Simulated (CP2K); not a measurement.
# Ketene: C 1s absorption

The C K edge of one free molecule of ketene (C₂H₂O), computed by linear-response time-dependent DFT in CP2K (PBE with 45 % exact exchange, aug-cc-pVTZ basis) at a relaxed geometry; the core level is corrected by the GW2X method. Each line is drawn as a Gaussian of 0.5 eV full width. Dashed lines mark the ionisation thresholds.

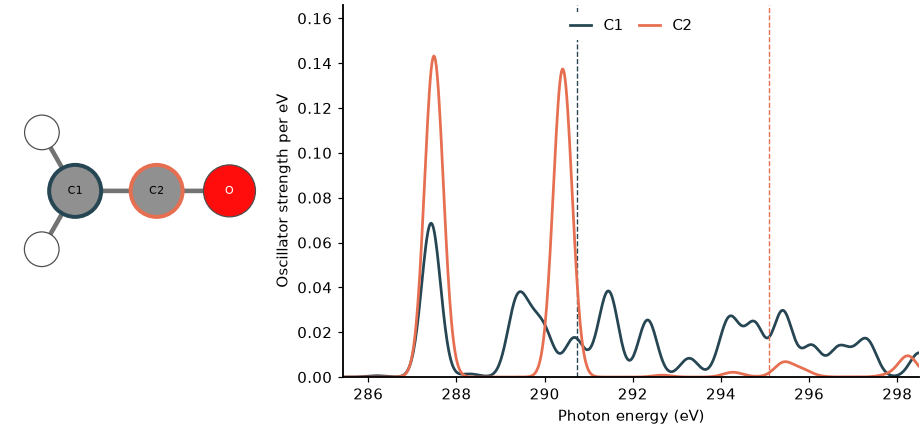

The first maxima lie at 287.4 eV for C1 (bonded to C and two H) and 287.5 eV for C2 (bonded to C and O). The level of C2 is the deepest: its ionisation energy, 295.1 eV, exceeds that of C1 by 4.3 eV. C 1s lines computed in this way lie anywhere from about right to 2.5 eV too high, depending on the molecule; vibrations are left out. Above the threshold the continuum is cut into single lines by the finite basis, so their positions mean little.

Measured cost: 28 s on 2 threads of Arm Neoverse V1, shared host (CP2K, core-level spectrum, PBEh(45%), all-electron, C2H2O, 5 atoms, basis aug-cc-pVTZ).
